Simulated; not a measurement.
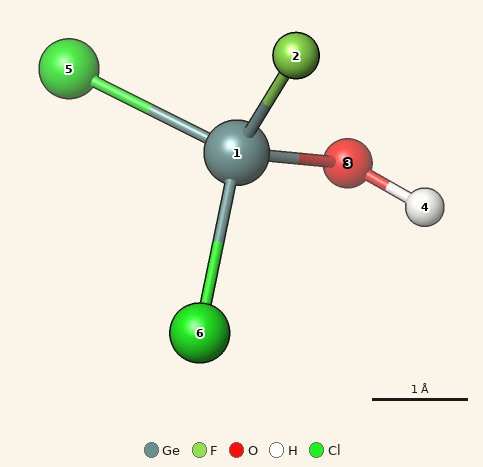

The input geometry (ball-and-stick view, seen at a tilt; atoms are numbered from 1 in the order of the input). Sticks mark near contacts. Bond lengths as drawn: Cl–Ge 2.13 to 2.14 Å, F–Ge 1.73 Å, Ge–O 1.75 Å and H–O 0.97 Å.

GeHCl2OF: molecular dynamics (part 1 of 2)

System: GeHCl2OF.
Method: RKS B3LYP-D4/def2-SVP.

It belongs to a series of runs on one base structure; here: dynamics from the start. Figures and captions count atoms from 1; the log counts them from 0 in places.

The program's output:
```
Engine: dft, aarch64-unknown-linux-gnu
Functional definition: B3LYP
  parameter a0 = 0.2
  parameter ax = 0.72
  parameter ac = 0.81
  exchange = (1 - a0 - ax)*slater_x + ax*b88_x + a0*exact_x
  correlation = (1 - ac)*vwn_rpa_c + ac*lyp_c
1003 factors; integrals over basis functions are off by at most 3.8e-4 eV
mean field evaluation 1: about -86324.3689 eV, gradient 6.2e1 eV
mean field evaluation 2: about -86306.2261 eV, gradient 1.2e2 eV
mean field evaluation 4: about -86330.6638 eV, gradient 6.5e0 eV
mean field evaluation 8: about -86330.7528 eV, gradient 4.3e-1 eV
mean field evaluation 16: about -86330.7532 eV, gradient 1.6e-5 eV
mean field -86330.75318525 eV, -3172.5966624718 hartree, gradient 1.5e-5 eV, S^2 0.000000; 0 other end points of the search recorded, 0 dependent functions left out
the calculation of the forces begins
reference -86330.75339673 eV, -3172.5966702434 hartree; 42, 42 occupied and 59, 59 virtual orbitals, 1003 factors
md step     0: t =     0.00 fs  T =   500.0 K  F+E_penalty+E_count = -86331.05346243 eV  E_kin = 0.258520 eV  conserved = -86330.79494243 eV  (29 SCF iters)
these checks for a lower state are left out or cut short: starts, cluster_reference, orbital_swaps, neighbouring_geometries, increment
1003 factors; integrals over basis functions are off by at most 3.6e-4 eV
mean field -86330.73212509 eV, -3172.5958885250 hartree, gradient 1.1e-5 eV, S^2 0.000000; 0 other end points of the search recorded, 0 dependent functions left out
the calculation of the forces begins
reference -86330.73233604 eV, -3172.5958962774 hartree; 42, 42 occupied and 59, 59 virtual orbitals, 1003 factors
md step     1: t =     1.00 fs  T =   463.4 K  F+E_penalty+E_count = -86331.03236196 eV  E_kin = 0.239578 eV  conserved = -86330.79278439 eV  (30 SCF iters, 3 dispersion substeps)
[... from here on the SCF iterations and repeated set-up lines of each step are left out, up to the last step ...]
md step     2: t =     2.00 fs  T =   412.9 K  F+E_penalty+E_count = -86331.00297395 eV  E_kin = 0.213466 eV  conserved = -86330.78951228 eV  (31 SCF iters, 3 dispersion substeps)
md step     3: t =     3.00 fs  T =   416.6 K  F+E_penalty+E_count = -86331.00786578 eV  E_kin = 0.215394 eV  conserved = -86330.79248686 eV  (31 SCF iters, 3 dispersion substeps)
md step     4: t =     4.00 fs  T =   414.4 K  F+E_penalty+E_count = -86331.00883621 eV  E_kin = 0.214262 eV  conserved = -86330.79460687 eV  (30 SCF iters, 3 dispersion substeps)
md step     5: t =     5.00 fs  T =   350.8 K  F+E_penalty+E_count = -86330.97360798 eV  E_kin = 0.181368 eV  conserved = -86330.79229647 eV  (30 SCF iters, 3 dispersion substeps)
md step     6: t =     6.00 fs  T =   274.9 K  F+E_penalty+E_count = -86330.93206255 eV  E_kin = 0.142124 eV  conserved = -86330.79002407 eV  (31 SCF iters, 3 dispersion substeps)
md step     7: t =     7.00 fs  T =   246.4 K  F+E_penalty+E_count = -86330.91776307 eV  E_kin = 0.127396 eV  conserved = -86330.79048811 eV  (31 SCF iters, 3 dispersion substeps)
md step     8: t =     8.00 fs  T =   253.0 K  F+E_penalty+E_count = -86330.92376600 eV  E_kin = 0.130837 eV  conserved = -86330.79309784 eV  (31 SCF iters, 3 dispersion substeps)
md step     9: t =     9.00 fs  T =   230.1 K  F+E_penalty+E_count = -86330.91277952 eV  E_kin = 0.118983 eV  conserved = -86330.79402351 eV  (31 SCF iters, 3 dispersion substeps)
md step    10: t =    10.00 fs  T =   166.2 K  F+E_penalty+E_count = -86330.87603947 eV  E_kin = 0.085912 eV  conserved = -86330.79041309 eV  (31 SCF iters, 3 dispersion substeps)
md step    11: t =    11.00 fs  T =   144.5 K  F+E_penalty+E_count = -86330.86385604 eV  E_kin = 0.074738 eV  conserved = -86330.78946148 eV  (24 SCF iters, 3 dispersion substeps)
md step    12: t =    12.00 fs  T =   184.2 K  F+E_penalty+E_count = -86330.88827091 eV  E_kin = 0.095230 eV  conserved = -86330.79345645 eV  (32 SCF iters, 3 dispersion substeps)
md step    13: t =    13.00 fs  T =   198.1 K  F+E_penalty+E_count = -86330.89574137 eV  E_kin = 0.102442 eV  conserved = -86330.79381182 eV  (30 SCF iters, 3 dispersion substeps)
md step    14: t =    14.00 fs  T =   167.7 K  F+E_penalty+E_count = -86330.87716702 eV  E_kin = 0.086717 eV  conserved = -86330.79106660 eV  (30 SCF iters, 3 dispersion substeps)
md step    15: t =    15.00 fs  T =   158.2 K  F+E_penalty+E_count = -86330.87080416 eV  E_kin = 0.081788 eV  conserved = -86330.78973744 eV  (30 SCF iters, 3 dispersion substeps)
md step    16: t =    16.00 fs  T =   205.3 K  F+E_penalty+E_count = -86330.89665785 eV  E_kin = 0.106152 eV  conserved = -86330.79135625 eV  (31 SCF iters, 3 dispersion substeps)
md step    17: t =    17.00 fs  T =   265.5 K  F+E_penalty+E_count = -86330.93036165 eV  E_kin = 0.137249 eV  conserved = -86330.79414572 eV  (31 SCF iters, 3 dispersion substeps)
md step    18: t =    18.00 fs  T =   273.2 K  F+E_penalty+E_count = -86330.93335492 eV  E_kin = 0.141231 eV  conserved = -86330.79337821 eV  (30 SCF iters, 3 dispersion substeps)
md step    19: t =    19.00 fs  T =   255.2 K  F+E_penalty+E_count = -86330.91992448 eV  E_kin = 0.131950 eV  conserved = -86330.78945970 eV  (29 SCF iters, 3 dispersion substeps)
md step    20: t =    20.00 fs  T =   293.5 K  F+E_penalty+E_count = -86330.94125222 eV  E_kin = 0.151734 eV  conserved = -86330.79125710 eV  (31 SCF iters, 3 dispersion substeps)
md step    21: t =    21.00 fs  T =   351.7 K  F+E_penalty+E_count = -86330.97438652 eV  E_kin = 0.181822 eV  conserved = -86330.79461569 eV  (30 SCF iters, 3 dispersion substeps)
md step    22: t =    22.00 fs  T =   351.0 K  F+E_penalty+E_count = -86330.97214759 eV  E_kin = 0.181490 eV  conserved = -86330.79306031 eV  (30 SCF iters, 3 dispersion substeps)
md step    23: t =    23.00 fs  T =   319.3 K  F+E_penalty+E_count = -86330.95277118 eV  E_kin = 0.165085 eV  conserved = -86330.79043558 eV  (31 SCF iters, 3 dispersion substeps)
md step    24: t =    24.00 fs  T =   323.1 K  F+E_penalty+E_count = -86330.95436789 eV  E_kin = 0.167037 eV  conserved = -86330.79042615 eV  (31 SCF iters, 3 dispersion substeps)
md step    25: t =    25.00 fs  T =   362.6 K  F+E_penalty+E_count = -86330.97709844 eV  E_kin = 0.187463 eV  conserved = -86330.79311144 eV  (31 SCF iters, 3 dispersion substeps)
md step    26: t =    26.00 fs  T =   369.3 K  F+E_penalty+E_count = -86330.98192245 eV  E_kin = 0.190936 eV  conserved = -86330.79488119 eV  (31 SCF iters, 3 dispersion substeps)
md step    27: t =    27.00 fs  T =   310.8 K  F+E_penalty+E_count = -86330.94791210 eV  E_kin = 0.160671 eV  conserved = -86330.79153613 eV  (31 SCF iters, 3 dispersion substeps)
md step    28: t =    28.00 fs  T =   267.2 K  F+E_penalty+E_count = -86330.92295120 eV  E_kin = 0.138158 eV  conserved = -86330.78943978 eV  (31 SCF iters, 3 dispersion substeps)
md step    29: t =    29.00 fs  T =   281.5 K  F+E_penalty+E_count = -86330.93403179 eV  E_kin = 0.145538 eV  conserved = -86330.79348842 eV  (31 SCF iters, 3 dispersion substeps)
md step    30: t =    30.00 fs  T =   269.0 K  F+E_penalty+E_count = -86330.92812415 eV  E_kin = 0.139100 eV  conserved = -86330.79438153 eV  (30 SCF iters, 3 dispersion substeps)
md step    31: t =    31.00 fs  T =   198.5 K  F+E_penalty+E_count = -86330.88838270 eV  E_kin = 0.102632 eV  conserved = -86330.79142793 eV  (30 SCF iters, 3 dispersion substeps)
md step    32: t =    32.00 fs  T =   138.1 K  F+E_penalty+E_count = -86330.85512252 eV  E_kin = 0.071385 eV  conserved = -86330.78965633 eV  (31 SCF iters, 3 dispersion substeps)
md step    33: t =    33.00 fs  T =   135.6 K  F+E_penalty+E_count = -86330.85499009 eV  E_kin = 0.070127 eV  conserved = -86330.79098864 eV  (31 SCF iters, 3 dispersion substeps)
md step    34: t =    34.00 fs  T =   156.1 K  F+E_penalty+E_count = -86330.86815434 eV  E_kin = 0.080722 eV  conserved = -86330.79379037 eV  (31 SCF iters, 3 dispersion substeps)
md step    35: t =    35.00 fs  T =   133.9 K  F+E_penalty+E_count = -86330.85588305 eV  E_kin = 0.069228 eV  conserved = -86330.79325612 eV  (30 SCF iters, 3 dispersion substeps)
md step    36: t =    36.00 fs  T =    91.5 K  F+E_penalty+E_count = -86330.82968923 eV  E_kin = 0.047334 eV  conserved = -86330.78915284 eV  (31 SCF iters, 3 dispersion substeps)
md step    37: t =    37.00 fs  T =   116.4 K  F+E_penalty+E_count = -86330.84376242 eV  E_kin = 0.060170 eV  conserved = -86330.79058246 eV  (30 SCF iters, 3 dispersion substeps)
md step    38: t =    38.00 fs  T =   179.7 K  F+E_penalty+E_count = -86330.87989917 eV  E_kin = 0.092938 eV  conserved = -86330.79423715 eV  (28 SCF iters, 3 dispersion substeps)
md step    39: t =    39.00 fs  T =   196.3 K  F+E_penalty+E_count = -86330.88683134 eV  E_kin = 0.101480 eV  conserved = -86330.79300340 eV  (30 SCF iters, 3 dispersion substeps)
md step    40: t =    40.00 fs  T =   184.0 K  F+E_penalty+E_count = -86330.87747860 eV  E_kin = 0.095161 eV  conserved = -86330.79036416 eV  (30 SCF iters, 3 dispersion substeps)
md step    41: t =    41.00 fs  T =   209.1 K  F+E_penalty+E_count = -86330.88973951 eV  E_kin = 0.108092 eV  conserved = -86330.79011563 eV  (31 SCF iters, 3 dispersion substeps)
md step    42: t =    42.00 fs  T =   277.9 K  F+E_penalty+E_count = -86330.92728648 eV  E_kin = 0.143693 eV  conserved = -86330.79260059 eV  (31 SCF iters, 3 dispersion substeps)
md step    43: t =    43.00 fs  T =   325.3 K  F+E_penalty+E_count = -86330.95329951 eV  E_kin = 0.168204 eV  conserved = -86330.79478636 eV  (30 SCF iters, 3 dispersion substeps)
md step    44: t =    44.00 fs  T =   305.6 K  F+E_penalty+E_count = -86330.93973398 eV  E_kin = 0.157988 eV  conserved = -86330.79216678 eV  (30 SCF iters, 3 dispersion substeps)
md step    45: t =    45.00 fs  T =   284.9 K  F+E_penalty+E_count = -86330.92539985 eV  E_kin = 0.147318 eV  conserved = -86330.78920084 eV  (31 SCF iters, 3 dispersion substeps)
md step    46: t =    46.00 fs  T =   324.3 K  F+E_penalty+E_count = -86330.94856597 eV  E_kin = 0.167686 eV  conserved = -86330.79273487 eV  (31 SCF iters, 3 dispersion substeps)
md step    47: t =    47.00 fs  T =   350.4 K  F+E_penalty+E_count = -86330.96310701 eV  E_kin = 0.181170 eV  conserved = -86330.79462178 eV  (31 SCF iters, 3 dispersion substeps)
md step    48: t =    48.00 fs  T =   310.0 K  F+E_penalty+E_count = -86330.93881822 eV  E_kin = 0.160275 eV  conserved = -86330.79205486 eV  (30 SCF iters, 3 dispersion substeps)
md step    49: t =    49.00 fs  T =   258.4 K  F+E_penalty+E_count = -86330.90922104 eV  E_kin = 0.133622 eV  conserved = -86330.78983727 eV  (31 SCF iters, 3 dispersion substeps)
md step    50: t =    50.00 fs  T =   254.3 K  F+E_penalty+E_count = -86330.90715572 eV  E_kin = 0.131498 eV  conserved = -86330.79056558 eV  (31 SCF iters, 3 dispersion substeps)
md step    51: t =    51.00 fs  T =   278.0 K  F+E_penalty+E_count = -86330.92157364 eV  E_kin = 0.143741 eV  conserved = -86330.79345261 eV  (30 SCF iters, 3 dispersion substeps)
md step    52: t =    52.00 fs  T =   258.3 K  F+E_penalty+E_count = -86330.91133269 eV  E_kin = 0.133545 eV  conserved = -86330.79414039 eV  (31 SCF iters, 3 dispersion substeps)
md step    53: t =    53.00 fs  T =   190.3 K  F+E_penalty+E_count = -86330.87138557 eV  E_kin = 0.098409 eV  conserved = -86330.78995613 eV  (31 SCF iters, 3 dispersion substeps)
md step    54: t =    54.00 fs  T =   167.6 K  F+E_penalty+E_count = -86330.85876442 eV  E_kin = 0.086658 eV  conserved = -86330.78960032 eV  (31 SCF iters, 3 dispersion substeps)
md step    55: t =    55.00 fs  T =   197.4 K  F+E_penalty+E_count = -86330.87795798 eV  E_kin = 0.102089 eV  conserved = -86330.79390190 eV  (31 SCF iters, 3 dispersion substeps)
md step    56: t =    56.00 fs  T =   185.9 K  F+E_penalty+E_count = -86330.87101044 eV  E_kin = 0.096110 eV  conserved = -86330.79351357 eV  (30 SCF iters, 3 dispersion substeps)
md step    57: t =    57.00 fs  T =   129.8 K  F+E_penalty+E_count = -86330.83839210 eV  E_kin = 0.067109 eV  conserved = -86330.79038641 eV  (29 SCF iters, 3 dispersion substeps)
md step    58: t =    58.00 fs  T =   105.0 K  F+E_penalty+E_count = -86330.82413323 eV  E_kin = 0.054271 eV  conserved = -86330.78933981 eV  (31 SCF iters, 3 dispersion substeps)
md step    59: t =    59.00 fs  T =   140.0 K  F+E_penalty+E_count = -86330.84402628 eV  E_kin = 0.072370 eV  conserved = -86330.79153772 eV  (31 SCF iters, 3 dispersion substeps)
md step    60: t =    60.00 fs  T =   177.0 K  F+E_penalty+E_count = -86330.86541647 eV  E_kin = 0.091491 eV  conserved = -86330.79434287 eV  (31 SCF iters, 3 dispersion substeps)
md step    61: t =    61.00 fs  T =   154.6 K  F+E_penalty+E_count = -86330.85125778 eV  E_kin = 0.079956 eV  conserved = -86330.79229372 eV  (31 SCF iters, 3 dispersion substeps)
md step    62: t =    62.00 fs  T =   129.8 K  F+E_penalty+E_count = -86330.83393150 eV  E_kin = 0.067109 eV  conserved = -86330.78831905 eV  (31 SCF iters, 3 dispersion substeps)
md step    63: t =    63.00 fs  T =   183.9 K  F+E_penalty+E_count = -86330.86476389 eV  E_kin = 0.095095 eV  conserved = -86330.79173662 eV  (31 SCF iters, 3 dispersion substeps)
md step    64: t =    64.00 fs  T =   248.1 K  F+E_penalty+E_count = -86330.89988706 eV  E_kin = 0.128274 eV  conserved = -86330.79448521 eV  (30 SCF iters, 3 dispersion substeps)
md step    65: t =    65.00 fs  T =   250.0 K  F+E_penalty+E_count = -86330.89741268 eV  E_kin = 0.129283 eV  conserved = -86330.79194617 eV  (30 SCF iters, 3 dispersion substeps)
md step    66: t =    66.00 fs  T =   240.8 K  F+E_penalty+E_count = -86330.88917400 eV  E_kin = 0.124489 eV  conserved = -86330.78944882 eV  (32 SCF iters, 3 dispersion substeps)
md step    67: t =    67.00 fs  T =   285.6 K  F+E_penalty+E_count = -86330.91199088 eV  E_kin = 0.147658 eV  conserved = -86330.79013124 eV  (31 SCF iters, 3 dispersion substeps)
md step    68: t =    68.00 fs  T =   366.4 K  F+E_penalty+E_count = -86330.95564830 eV  E_kin = 0.189463 eV  conserved = -86330.79328449 eV  (31 SCF iters, 3 dispersion substeps)
md step    69: t =    69.00 fs  T =   404.1 K  F+E_penalty+E_count = -86330.97465291 eV  E_kin = 0.208920 eV  conserved = -86330.79438683 eV  (30 SCF iters, 3 dispersion substeps)
md step    70: t =    70.00 fs  T =   382.1 K  F+E_penalty+E_count = -86330.95752264 eV  E_kin = 0.197584 eV  conserved = -86330.79019323 eV  (30 SCF iters, 3 dispersion substeps)
md step    71: t =    71.00 fs  T =   393.1 K  F+E_penalty+E_count = -86330.96096108 eV  E_kin = 0.203241 eV  conserved = -86330.78956842 eV  (31 SCF iters, 3 dispersion substeps)
md step    72: t =    72.00 fs  T =   449.1 K  F+E_penalty+E_count = -86330.99275431 eV  E_kin = 0.232177 eV  conserved = -86330.79417263 eV  (30 SCF iters, 3 dispersion substeps)
md step    73: t =    73.00 fs  T =   450.5 K  F+E_penalty+E_count = -86330.99151361 eV  E_kin = 0.232925 eV  conserved = -86330.79406293 eV  (30 SCF iters, 3 dispersion substeps)
md step    74: t =    74.00 fs  T =   387.0 K  F+E_penalty+E_count = -86330.95371447 eV  E_kin = 0.200087 eV  conserved = -86330.79086327 eV  (30 SCF iters, 3 dispersion substeps)
md step    75: t =    75.00 fs  T =   336.0 K  F+E_penalty+E_count = -86330.92446125 eV  E_kin = 0.173733 eV  conserved = -86330.78949829 eV  (31 SCF iters, 3 dispersion substeps)
md step    76: t =    76.00 fs  T =   335.8 K  F+E_penalty+E_count = -86330.92467672 eV  E_kin = 0.173596 eV  conserved = -86330.79129181 eV  (29 SCF iters, 3 dispersion substeps)
md step    77: t =    77.00 fs  T =   338.2 K  F+E_penalty+E_count = -86330.92738555 eV  E_kin = 0.174868 eV  conserved = -86330.79419224 eV  (30 SCF iters, 3 dispersion substeps)
md step    78: t =    78.00 fs  T =   276.1 K  F+E_penalty+E_count = -86330.89270682 eV  E_kin = 0.142740 eV  conserved = -86330.79298983 eV  (30 SCF iters, 3 dispersion substeps)
md step    79: t =    79.00 fs  T =   189.1 K  F+E_penalty+E_count = -86330.84197054 eV  E_kin = 0.097764 eV  conserved = -86330.78826498 eV  (31 SCF iters, 3 dispersion substeps)
md step    80: t =    80.00 fs  T =   179.1 K  F+E_penalty+E_count = -86330.83784956 eV  E_kin = 0.092576 eV  conserved = -86330.79016576 eV  (31 SCF iters, 3 dispersion substeps)
md step    81: t =    81.00 fs  T =   210.3 K  F+E_penalty+E_count = -86330.85680164 eV  E_kin = 0.108755 eV  conserved = -86330.79383662 eV  (30 SCF iters, 3 dispersion substeps)
md step    82: t =    82.00 fs  T =   195.1 K  F+E_penalty+E_count = -86330.84626849 eV  E_kin = 0.100898 eV  conserved = -86330.79211067 eV  (30 SCF iters, 3 dispersion substeps)
md step    83: t =    83.00 fs  T =   162.0 K  F+E_penalty+E_count = -86330.82539873 eV  E_kin = 0.083778 eV  conserved = -86330.78921138 eV  (31 SCF iters, 3 dispersion substeps)
md step    84: t =    84.00 fs  T =   184.8 K  F+E_penalty+E_count = -86330.83614153 eV  E_kin = 0.095570 eV  conserved = -86330.78900343 eV  (31 SCF iters, 3 dispersion substeps)
md step    85: t =    85.00 fs  T =   269.6 K  F+E_penalty+E_count = -86330.88167473 eV  E_kin = 0.139414 eV  conserved = -86330.79181117 eV  (31 SCF iters, 3 dispersion substeps)
md step    86: t =    86.00 fs  T =   342.3 K  F+E_penalty+E_count = -86330.92031679 eV  E_kin = 0.176994 eV  conserved = -86330.79439716 eV  (31 SCF iters, 3 dispersion substeps)
md step    87: t =    87.00 fs  T =   348.3 K  F+E_penalty+E_count = -86330.91877399 eV  E_kin = 0.180068 eV  conserved = -86330.79151684 eV  (31 SCF iters, 3 dispersion substeps)
md step    88: t =    88.00 fs  T =   359.2 K  F+E_penalty+E_count = -86330.91941752 eV  E_kin = 0.185738 eV  conserved = -86330.78828413 eV  (31 SCF iters, 3 dispersion substeps)
md step    89: t =    89.00 fs  T =   438.4 K  F+E_penalty+E_count = -86330.96274540 eV  E_kin = 0.226669 eV  conserved = -86330.79271870 eV  (30 SCF iters, 3 dispersion substeps)
md step    90: t =    90.00 fs  T =   493.6 K  F+E_penalty+E_count = -86330.99091698 eV  E_kin = 0.255200 eV  conserved = -86330.79474967 eV  (30 SCF iters, 3 dispersion substeps)
```

Cost: the B3LYP-D4/def2-SVP dynamics run behind this (6 atoms in its input) took 4.1 min (wall time) on 2 threads of Arm Neoverse V2, with a peak memory of 0.24 GiB. Launch command: `dft run input.yaml --threads 2 --pin off --max-ram 3072MiB --backend cpu --events-out ev --progress --plain --runs-dir out`. The host was shared, and the program was a development build.
